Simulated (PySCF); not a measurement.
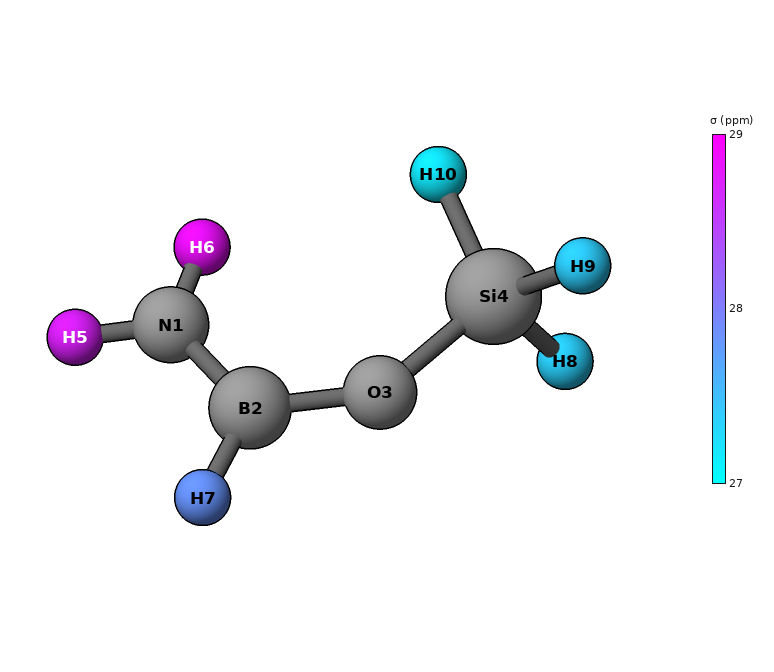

Atoms are coloured by their isotropic NMR shieldings (H only, the others grey). The geometry was computed by an optimisation with PBE0-D3(BJ)/def2-SVP. No frequency run is at hand to confirm it as a minimum. Level of theory: GIAO WP04/pcSseg-2 NMR shielding, non-relativistic, gas phase (PySCF 2.14.0).

List the isotropic NMR shieldings of the H atoms.

```
atom  σ (ppm)
  H5    28.74
  H6    28.87
  H7    27.82
  H8    27.35
  H9    27.37
 H10    27.16
```

Cost: the WP04/pcSseg-2 NMR shielding run behind this (10 atoms in its input) needed 16 s on one thread (processor not recorded).
